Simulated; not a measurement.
**interstitial F in Tl: molecular dynamics**

Aim: see whether the interstitial stays in its void or moves on. The start is relaxed first. Runs: 210 steps of 3 fs under a Langevin thermostat at 1200 K; 200 steps of 3 fs under a Nosé-Hoover thermostat at 1680 K. The host cell (hcp) has 12 atoms; the extra atom is the last.

Method: DFT PBE, plane waves, PAW, scalar-relativistic, no spin polarisation.

1 further run of the same task is left out (it didn't finish).

**1. Starting point**

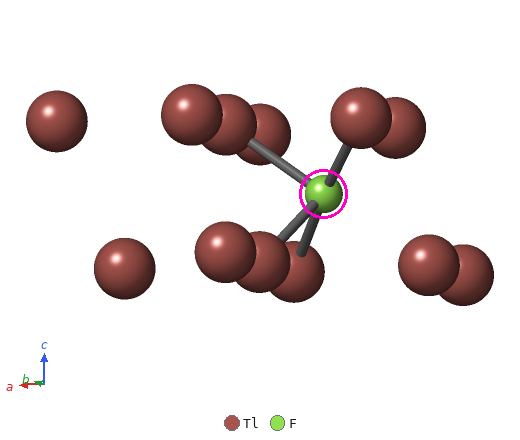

The starting structure, seen from a free direction (thallium brown, fluorine green). Each atom of the cell is drawn once, at one copy chosen for all pictures, so bonds across the cell's faces may be missing. Ringed: F13.

Structure file:

```xyz
13
Lattice="6.9200 0.0000 0.0000 -5.1900 8.9893 0.0000 0.0000 0.0000 5.5325" Properties=species:S:1:pos:R:3 pbc="T T T"
Tl    0.0000    0.0000    0.0000
Tl    0.0000    1.9976    2.7663
Tl   -1.7300    2.9964    0.0000
Tl   -1.7300    4.9941    2.7663
Tl   -3.4600    5.9929    0.0000
Tl   -3.4600    7.9905    2.7663
Tl    3.4600    0.0000    0.0000
Tl    3.4600    1.9976    2.7663
Tl    1.7300    2.9964    0.0000
Tl    1.7300    4.9941    2.7663
Tl    0.0000    5.9929    0.0000
Tl    0.0000    7.9905    2.7663
F     3.4867    4.0736    1.3998
```

**2. Relaxing the start**

input.yaml reads:

```yaml
accuracy: low
crystal:
  lattice:
    - [6.92, 0.0, 0.0]
    - [-5.19, 8.989344, 0.0]
    - [0.0, 0.0, 5.53254]
  atoms:
    - { symbol: Tl, position: [0.0, 0.0, 0.0] }
    - { symbol: Tl, position: [0.1666667, 0.2222222, 0.5] }
    - { symbol: Tl, position: [0.0, 0.3333333, 0.0] }
    - { symbol: Tl, position: [0.1666667, 0.5555556, 0.5] }
    - { symbol: Tl, position: [0.0, 0.6666667, 0.0] }
    - { symbol: Tl, position: [0.1666667, 0.8888889, 0.5] }
    - { symbol: Tl, position: [0.5, 0.0, 0.0] }
    - { symbol: Tl, position: [0.6666667, 0.2222222, 0.5] }
    - { symbol: Tl, position: [0.5, 0.3333333, 0.0] }
    - { symbol: Tl, position: [0.6666667, 0.5555556, 0.5] }
    - { symbol: Tl, position: [0.5, 0.6666667, 0.0] }
    - { symbol: Tl, position: [0.6666667, 0.8888889, 0.5] }
    - { symbol: F, position: [0.8437243, 0.4531575, 0.2530084] }
basis:
  ecutwfc: 420.0
kpoints:
  mp_grid: { grid: [3, 2, 3] }
hamiltonian:
  xc: pbe
scf:
  occupations: { method: fermi_dirac, width: 0.1 }
  lower_state_search: "off"
relax:
  f_tol: 0.08
  max_steps: 25
  adjacent_minimum: "off"
output:
  write_density: true
  write_potential: true
  elf: true
  volumetric_format: npy
```

Started as:

```sh
dft run input.yaml --threads 4 --pin off --max-ram 10240MiB --backend cpu --events-out ev --progress --plain --runs-dir out
```

The log of the run, shortened:

```text
Warning: RAYON_NUM_THREADS=4 ignored (pool sized by the plan → 4); use --threads N
[...]
Pseudopotentials: kind: paw
Pseudopotential: Tl, paw, valence charge 13, recommended cutoff 420 eV (normal), Tl.paw
Pseudopotential: F, paw, valence charge 7, recommended cutoff 420 eV (normal), F.paw
Functional definition: PBE
[...]
Crystal: 13 atoms, lattice volume = 344.159 Å³
Basis set: ecut = 420 eV, 6729 PW (Γ), exchange–correlation on 96×144×80 points (8 copies of the dense FFT grid, shifted against one another)
Bands: 98, of which v1, the nominal top of the filled ones, is band 82 counted from 1 (81 counted from 0)
Symmetry: 1 space group operations
Space group: P1 (ITA 1), of the structure as read, at distance tolerance 7.0e-5 Å
[...]
SCF iter   1: F=—  HF=-138136.768562 eV  |F-HF|=—  |Δ(HF+E_count)|=         —  Δρ=2.73e-3  dr2=7.54e-2  ethr=1.77e-3  ⟨swp⟩=5.9  Hψ=3312  notcnv=0  defer=6
[...]
relax step   1: F+E_penalty+E_count = -138136.76082580 eV  Δ(F+E_penalty+E_count) = +0.000e0 eV  max|allowed force component| = 1.249e0 eV/Å  Δτ_max = 0.0000 Å  (6 SCF iters, dr2 threshold 1.00e-4 eV, accepted)
[...]
relax step   3: F+E_penalty+E_count = -138137.43025015 eV  Δ(F+E_penalty+E_count) = -6.228e-2 eV  max|allowed force component| = 1.480e-1 eV/Å  Δτ_max = 0.0854 Å  (8 SCF iters, accepted)
[...]
relax step   4: F+E_penalty+E_count = -138137.43751258 eV  Δ(F+E_penalty+E_count) = -7.262e-3 eV  max|allowed force component| = 7.892e-2 eV/Å  Δτ_max = 0.1763 Å  (9 SCF iters, accepted)
[...]
SCF iter   6: F=—  HF=-138137.452659 eV  |F-HF|=—  |Δ(HF+E_count)|=   1.42e-4  Δρ=3.04e-5  dr2=4.37e-6  ethr=5.28e-8  ⟨swp⟩=2.1  Hψ=1775  notcnv=0  defer=27
```

**3. The output, continued: start relaxed**

The log, continued:

```text
SCF iter   7: F=—  HF=-138137.452659 eV  |F-HF|=—  |Δ(HF+E_count)|=   4.52e-7  Δρ=9.21e-6  dr2=5.56e-7  ethr=2.68e-9  ⟨swp⟩=2.0  Hψ=1136  notcnv=0  defer=27
SCF iter   8: F=-138137.452659 eV  HF=-138137.452659 eV  |F-HF|=2.16e-8  |Δ(HF+E_count)|=   6.11e-8  Δρ=2.37e-6  dr2=4.14e-8  ethr=6.13e-11  ⟨swp⟩=7.0  Hψ=5386  notcnv=0
SCF 5 converged in 8 iterations: F = -138137.452659 eV  dr2 = 4.14e-8
relax step   5: F+E_penalty+E_count = -138137.45265904 eV  Δ(F+E_penalty+E_count) = -1.515e-2 eV  max|allowed force component| = 3.658e-2 eV/Å  Δτ_max = 0.1032 Å  (8 SCF iters, accepted)
NSCF: frozen V_eff on 10 k-points
the band table was solved once a step of the walk had ended and its energy, with any forces and stress, was formed, with the checks that follow a solve (3861 applications of the Hamiltonian). They found nothing against the state; the energy, forces and stress were not computed again (output.eigenvalues in the input reference)
SCF converged after 8 iterations
Free energy (F): -138137.452659 eV
Harris-Foulkes:  -138137.452659 eV  (|F-HF|=2.16e-8)
Internal energy: -138137.260508 eV  (E = F + TS)
E sigma→0 (E₀):  -138137.356583 eV
Entropy (-TS):   -0.192151 eV (-14.781 meV/atom)
Fermi energy:    10.627366 eV
--- Per-component energies (eV) ---
  E_band       = 121.581058
  E_kinetic    = 4218.074507
  E_local      = -10942.801474  (includes V_loc(G=0)·N_el)
  E_nonlocal   = 3880.397817
  E_hartree    = 4059.078505
  E_xc         = -2852.803242
  E_vxc        = -1813.706057  (∫ρ·V_xc dr)
  E_paw        = -122170.188588  (= ΣΔE_a)
  E_vpaw       = -3338.536798  (= ΣTr[D̂ρ^β])
  E_aug_tail   = 0.002450  (compensation charges beyond the density's cutoff)
  E_ewald      = -14329.020483
  E_smearing   = -0.192151  (= −TS)
  E_closure    = 0.000000  (closes the sum)
  Σ components = -138137.452659   (vs F -138137.452659, Δ=0.00e0)
--- Forces (eV/Å), atoms counted from 1 ---
  atom   1  Tl    -0.00858951    -0.00702285    -0.01111843
  atom   2  Tl     0.00331125     0.00786595    -0.00274191
  atom   3  Tl    -0.01538385    -0.00433373    -0.01620645
  atom   4  Tl    -0.00353725     0.00637088     0.02079350
  atom   5  Tl    -0.00187939     0.00656377    -0.01481714
  atom   6  Tl    -0.00369873    -0.01252763     0.00055525
  atom   7  Tl     0.00359547     0.00755441    -0.00279693
  atom   8  Tl     0.00105627     0.01728404    -0.00435507
  atom   9  Tl     0.00486307     0.00327169    -0.01152962
  atom  10  Tl     0.00500869     0.00896153     0.02584552
  atom  11  Tl    -0.00320703    -0.00947184     0.00423781
  atom  12  Tl     0.00748401     0.01205830     0.00963387
  atom  13  F      0.01087602    -0.03658215     0.00241761
  max |Σ_I F_I| component: 1.01e-4 eV/Å
--- Band table (eV; the first three rows and the last of 10) ---
  k-point 0: bands = ["-13.0021", "-1.3729", "-1.3393", "-1.2859", "-1.2742", "-1.2615", "-1.2433", "-1.2429", "-1.2091", "-1.1783", "-1.1746", "-1.1544", "-1.1047", "-1.0965", "-1.0777", "-1.0675", "-1.0576", "-1.0501", "-1.0330", "-1.0255", "-1.0180", "-0.9976", "-0.9893", "-0.9877", "-0.9788", "-0.9529", "-0.9352", "-0.8992", "-0.8960", "-0.8733", "-0.8550", "-0.8509", "-0.8453", "-0.8333", "-0.8311", "-0.8125", "-0.7809", "-0.7797", "-0.7547", "-0.7303", "-0.7106", "-0.6746", "-0.6597", "-0.6565", "-0.6433", "-0.6011", "-0.5949", "-0.5806", "-0.5600", "-0.5543", "-0.5487", "-0.5449", "-0.5206", "-0.5148", "-0.5092", "-0.4958", "-0.4841", "-0.4795", "-0.4741", "-0.4650", "-0.4380", "0.6024", "2.4196", "2.8897", "3.7366", "4.2779", "4.3757", "4.5613", "5.3975", "5.8911", "5.9658", "6.3296", "6.6679", "6.7709", "7.1067", "7.3691", "8.1170", "9.8328", "9.8489", "10.0393", "10.1264", "10.1904", "10.9123", "10.9941", "11.4483", "11.5517", "11.7080", "12.0441", "12.0722", "12.6552", "13.5078", "13.6094", "14.0133", "14.4132", "14.4981", "14.5954", "14.9666", "15.4208"]
  k-point 1: bands = ["-13.0017", "-1.3109", "-1.3035", "-1.2964", "-1.2816", "-1.2666", "-1.2410", "-1.2143", "-1.2028", "-1.1904", "-1.1763", "-1.1609", "-1.1442", "-1.1314", "-1.1140", "-1.1003", "-1.0859", "-1.0612", "-1.0493", "-1.0420", "-1.0313", "-1.0159", "-1.0110", "-1.0024", "-1.0004", "-0.9774", "-0.9690", "-0.9489", "-0.9332", "-0.9209", "-0.9124", "-0.9064", "-0.7728", "-0.7526", "-0.7320", "-0.7188", "-0.7093", "-0.7051", "-0.6947", "-0.6828", "-0.6710", "-0.6619", "-0.6508", "-0.6366", "-0.6340", "-0.6140", "-0.6051", "-0.5901", "-0.5834", "-0.5675", "-0.5609", "-0.5539", "-0.5447", "-0.5177", "-0.5131", "-0.5044", "-0.4932", "-0.4739", "-0.4622", "-0.4585", "-0.4497", "1.1773", "2.8445", "3.0245", "3.5658", "4.1698", "4.4746", "4.6393", "4.8860", "5.2021", "5.5644", "5.7256", "6.0066", "6.4184", "6.7626", "6.9712", "8.5063", "9.2303", "9.4381", "9.5795", "10.3053", "10.3667", "10.8154", "10.9224", "11.5655", "12.1940", "12.3285", "12.6981", "13.0089", "13.7479", "14.0451", "14.4302", "14.6404", "15.1263", "15.3733", "15.4741", "15.5208", "15.7649"]
  k-point 2: bands = ["-13.0021", "-1.3763", "-1.3581", "-1.2838", "-1.2555", "-1.2463", "-1.2263", "-1.2166", "-1.2139", "-1.2007", "-1.1567", "-1.1383", "-1.1324", "-1.0988", "-1.0793", "-1.0778", "-1.0592", "-1.0435", "-1.0408", "-1.0341", "-1.0100", "-0.9774", "-0.9643", "-0.9575", "-0.9487", "-0.9385", "-0.9297", "-0.9117", "-0.9004", "-0.8896", "-0.8738", "-0.8654", "-0.8356", "-0.8297", "-0.8205", "-0.8150", "-0.8099", "-0.8075", "-0.7913", "-0.7678", "-0.7583", "-0.7133", "-0.6783", "-0.6303", "-0.6283", "-0.6069", "-0.5880", "-0.5733", "-0.5555", "-0.5370", "-0.5271", "-0.5254", "-0.5156", "-0.5087", "-0.5028", "-0.4992", "-0.4841", "-0.4782", "-0.4737", "-0.4502", "-0.4364", "0.8760", "1.3851", "3.7194", "4.1786", "4.1946", "4.4287", "4.7249", "5.6695", "5.7535", "5.8429", "6.0677", "6.3692", "6.6925", "6.8206", "7.2250", "8.5607", "9.0092", "9.8521", "9.9171", "9.9467", "10.3008", "11.1122", "11.3823", "11.5133", "11.6716", "11.9196", "12.0529", "12.3006", "12.8407", "13.3584", "13.7568", "14.0330", "14.4127", "14.5164", "14.7981", "14.9566", "15.0378"]
  k-point 9: bands = ["-13.0016", "-1.2878", "-1.2584", "-1.2352", "-1.2271", "-1.2140", "-1.2040", "-1.1900", "-1.1700", "-1.1630", "-1.1512", "-1.1345", "-1.1156", "-1.1027", "-1.0956", "-1.0833", "-1.0647", "-1.0556", "-1.0400", "-1.0188", "-1.0070", "-0.9994", "-0.9856", "-0.9777", "-0.9659", "-0.9512", "-0.9426", "-0.9232", "-0.9188", "-0.8931", "-0.8785", "-0.8721", "-0.8466", "-0.8339", "-0.8208", "-0.7964", "-0.7540", "-0.7389", "-0.7223", "-0.7041", "-0.6975", "-0.6908", "-0.6847", "-0.6677", "-0.6526", "-0.6491", "-0.6370", "-0.6127", "-0.6046", "-0.5983", "-0.5861", "-0.5654", "-0.5615", "-0.5493", "-0.5355", "-0.5322", "-0.5228", "-0.5079", "-0.4662", "-0.4603", "-0.4473", "1.6562", "2.5782", "2.7773", "3.5212", "4.0262", "4.3548", "4.3929", "4.5437", "5.1089", "5.4696", "5.6812", "6.0023", "6.5575", "6.7133", "6.9173", "9.1828", "9.3998", "9.5196", "10.4239", "10.5697", "11.0930", "11.5974", "11.7378", "12.0099", "12.4590", "12.7674", "12.8694", "13.4242", "13.6406", "13.8136", "14.0405", "14.1760", "14.4766", "14.7582", "14.8662", "15.1490", "15.3038"]
--- Relaxed structure (5 steps of the walk, 5 accepted, 0 SCFs on fresh bases) ---
  F+E_penalty+E_count = -138137.45265904 eV   max|allowed force component| = 3.658e-2 eV/Å
  atoms:
    - { symbol: Tl, position: [-0.0028775718689150504, -0.0015875013412735197, -0.011757488636263934] }
    - { symbol: Tl, position: [0.16550388181432008, 0.2243202770565431, 0.4653743760280087] }
    - { symbol: Tl, position: [0.000946343672347888, 0.32252054138013564, -0.033043794695266526] }
    - { symbol: Tl, position: [0.18699416690998757, 0.5640878202898703, 0.529774971099793] }
    - { symbol: Tl, position: [0.022358598368659777, 0.6897623688963859, -0.015479473395785185] }
    - { symbol: Tl, position: [0.15590669889089392, 0.8848461157171233, 0.4830518845591327] }
    - { symbol: Tl, position: [0.5093838765747003, 0.0025086171848907207, 0.013610628512795606] }
    - { symbol: Tl, position: [0.6388851203312178, 0.19999803188036172, 0.5129071306992341] }
    - { symbol: Tl, position: [0.4868686227026759, 0.32849865700563335, -0.021954252934056236] }
    - { symbol: Tl, position: [0.6630245454776909, 0.5634840340577184, 0.5298715108712777] }
    - { symbol: Tl, position: [0.500097971287117, 0.6658340384166151, 0.03740069717871091] }
    - { symbol: Tl, position: [0.6734858526896194, 0.8931543437343071, 0.510838855515891] }
    - { symbol: F, position: [0.8431463931496848, 0.4490635557216899, 0.2524133551965282] }
```

It took 49 s on 4 threads of Arm Neoverse V1, shared host; peak memory 1.1 GiB.

Step by step:

```csv
step,energy from step 1 (eV/cell),largest force component (eV/Å)
1,0.0000,1.2490
2,-0.6071,0.3107
3,-0.6694,0.1480
4,-0.6767,0.0789
5,-0.6918,0.0366
```

Step 1 is the start.

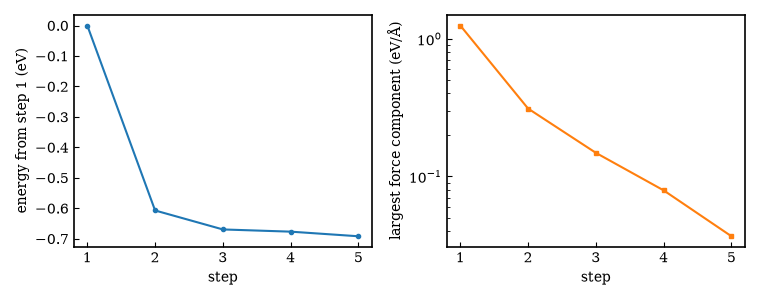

Energy and largest force along the relaxation.

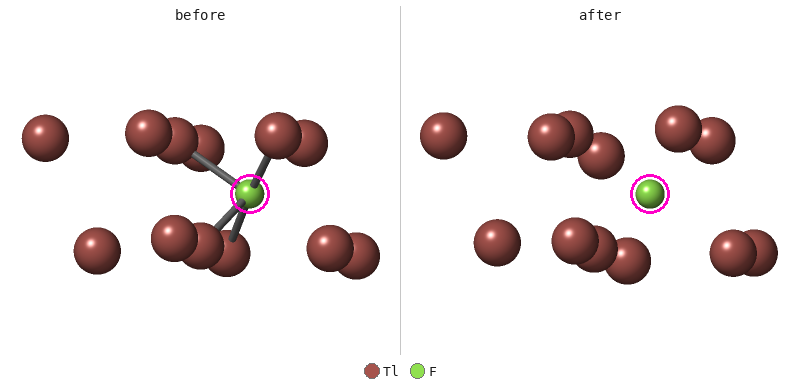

Before and after, at one scale. Each atom of the cell is drawn once, at one copy chosen for all pictures, so bonds across the cell's faces may be missing.

The largest move, 0.23 Å, is shared by several atoms, Tl5 among them.

**4. Run 1**

210 steps of 3 fs under a Langevin thermostat at 1200 K, from the relaxed start.

input.yaml reads:

```yaml
accuracy: low
crystal:
  lattice:
    - [6.92, 0.0, 0.0]
    - [-5.19, 8.989344, 0.0]
    - [0.0, 0.0, 5.53254]
  atoms:
    - { symbol: Tl, position: [-0.00287757, -0.0015875, -0.01175749] }
    - { symbol: Tl, position: [0.16550388, 0.22432028, 0.46537438] }
    - { symbol: Tl, position: [0.00094634, 0.32252054, -0.03304379] }
    - { symbol: Tl, position: [0.18699417, 0.56408782, 0.52977497] }
    - { symbol: Tl, position: [0.0223586, 0.68976237, -0.01547947] }
    - { symbol: Tl, position: [0.1559067, 0.88484612, 0.48305188] }
    - { symbol: Tl, position: [0.50938388, 0.00250862, 0.01361063] }
    - { symbol: Tl, position: [0.63888512, 0.19999803, 0.51290713] }
    - { symbol: Tl, position: [0.48686862, 0.32849866, -0.02195425] }
    - { symbol: Tl, position: [0.66302455, 0.56348403, 0.52987151] }
    - { symbol: Tl, position: [0.50009797, 0.66583404, 0.0374007] }
    - { symbol: Tl, position: [0.67348585, 0.89315434, 0.51083886] }
    - { symbol: F, position: [0.84314639, 0.44906356, 0.25241336] }
basis:
  ecutwfc: 420.0
kpoints:
  mp_grid: { grid: [3, 2, 3] }
hamiltonian:
  xc: pbe
scf:
  occupations: { method: fermi_dirac, width: 0.1 }
  lower_state_search: "off"
md:
  timestep: 3.0
  n_steps: 210
  ensemble: nvt_langevin
  temperature: 1200.0
  initial_velocities: maxwell_boltzmann
  seed: 738398
  friction: 0.01
```

Started as:

```sh
dft run input.yaml --threads 4 --pin off --max-ram 10240MiB --backend cpu --events-out ev --progress --plain --runs-dir out
```

The log of the run, shortened:

```text
Warning: md: disabling space-group detection — thermal motion breaks the input geometry's symmetry, so no spatial operation reduces the k-mesh or symmetrises the density; time reversal is kept, so that k and −k are solved as one point where they differ and the mesh holds both, and exact [...]
Warning: RAYON_NUM_THREADS=4 ignored (pool sized by the plan → 4); use --threads N
[...]
Pseudopotentials: kind: paw
Pseudopotential: Tl, paw, valence charge 13, recommended cutoff 420 eV (normal), Tl.paw
Pseudopotential: F, paw, valence charge 7, recommended cutoff 420 eV (normal), F.paw
[...]
md step    18: t =    54.00 fs  T =   873.9 K  F+E_penalty+E_count = -138136.73352042 eV  E_kin = 1.468547 eV  (6 SCF iters)
[...]
md step    27: t =    81.00 fs  T =  1093.6 K  F+E_penalty+E_count = -138136.59947839 eV  E_kin = 1.837729 eV  (6 SCF iters)
[...]
md step    36: t =   108.00 fs  T =  1174.8 K  F+E_penalty+E_count = -138136.33747421 eV  E_kin = 1.974072 eV  (6 SCF iters)
md step    37: t =   111.00 fs  T =  1035.6 K  F+E_penalty+E_count = -138136.30049490 eV  E_kin = 1.740160 eV  (6 SCF iters)
md step    38: t =   114.00 fs  T =  1109.7 K  F+E_penalty+E_count = -138136.26371552 eV  E_kin = 1.864786 eV  (7 SCF iters)
```

**5. More of the same log: dynamics from the start**

Output, continued, shortened:

```text
md step    39: t =   117.00 fs  T =  1029.9 K  F+E_penalty+E_count = -138136.22386633 eV  E_kin = 1.730668 eV  (7 SCF iters)
[...]
md step    61: t =   183.00 fs  T =   919.1 K  F+E_penalty+E_count = -138135.76668555 eV  E_kin = 1.544495 eV  (7 SCF iters)
[...]
md step    83: t =   249.00 fs  T =  1138.5 K  F+E_penalty+E_count = -138135.64423168 eV  E_kin = 1.913100 eV  (6 SCF iters)
[...]
  atom   3  Tl     0.26449836    -0.19963694     0.42745204
  atom   4  Tl     0.00381397    -0.12284853    -0.13747174
  atom   5  Tl    -0.15006390    -0.88728385     0.05714834
  atom   6  Tl    -0.43276353     0.41536615     0.50269921
  atom   7  Tl     1.54839565    -0.30589449    -0.28791433
  atom   8  Tl     0.27236495     0.23711575     0.15996600
[...]
--- MD trajectory: 210 steps, t = 0.0 → 630.0 fs ---
  final state: T = 1278.6 K   F+E_penalty+E_count = -138136.00855677 eV   E_kin = 2.148514 eV
```

Run time: 29 min. Hardware: 4 threads of Arm Neoverse V1, shared host; peak memory 1.1 GiB.

[end of part 1 of 3]
